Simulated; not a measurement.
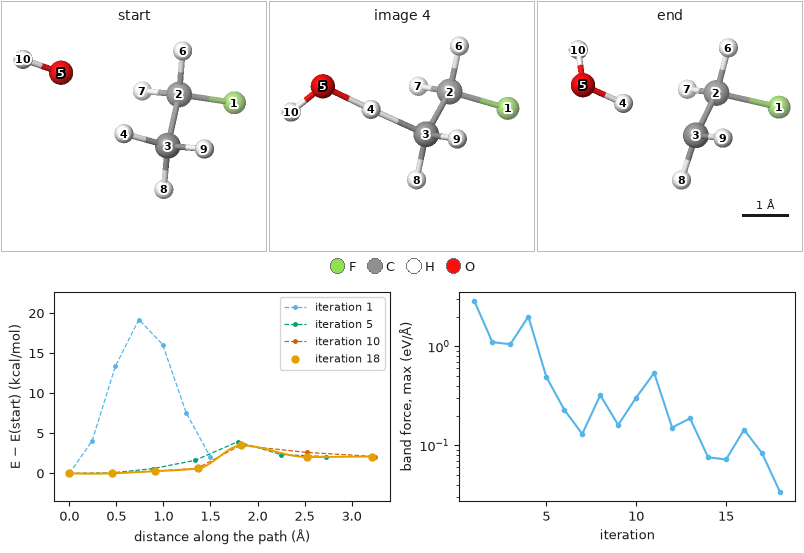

A search for the minimum-energy path of C$_{2}$H$_{6}$FO (charge −1) by the nudged elastic band. Images are numbered from 0 (start) to 6 (end). The plot follows the band through its iterations. The picture is a ball-and-stick view, seen at a tilt.

Method: RKS PBE0-D4/def2-SVPD. Settings: 5 movable images; climbing image.

Q: Judge this run.

A: The run is converged, with reservations. The band converged in 18 iterations. The largest component of the band force went from 2.9 to 0.034 eV/Å. The climbing image converged on the top of the path. The largest force component is 0.23 eV/Å at the start and 0.24 eV/Å at the end; unless such forces sit on atoms held in place, that end is no minimum, and the barrier measured from it can be far off. The first iteration put the highest image at 19.22 kcal/mol. The highest point, image 4, lies 3.49 kcal/mol above the start and 1.38 kcal/mol above the end; the end is at +2.11 kcal/mol relative to the start.

Cost: 4.3 min on 4 threads of Arm Neoverse N1 (shared host).
